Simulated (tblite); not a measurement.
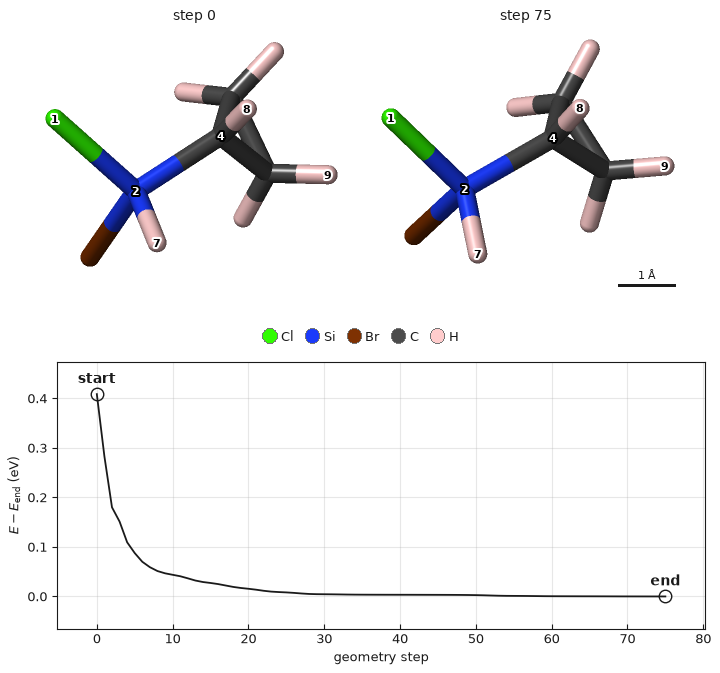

First and last geometry of a relaxation of C3H6BrClSi, with the history of the run. A stick model, seen from a free direction.

Computed with tblite, GFN2-xTB geometry optimisation, gas phase. 

### Read the history and describe the run.

It converged. After 75 geometry steps the energy has fallen by 0.409 eV. The atom that moves furthest after the best rigid fit is the Br atom (0.40 Å). By element the largest moves are Br 0.40 Å, H 0.34 Å, Cl 0.16 Å, C 0.13 Å, Si 0.10 Å. Some distances before and after: Cl–Si 2.097 → 2.018 Å, Br–Si 2.263 → 2.217 Å, C–H 1.117 → 1.080 Å, C–Si 1.840 → 1.877 Å. Among the angles between lasting bonds that change: Si–C–C 112.1° → 121.0°, C–C–H 111.5° → 118.8°, C–Si–H 106.6° → 113.8°. Cost: 0.85 s on 1 thread of Arm Neoverse N1, with other jobs on the host.
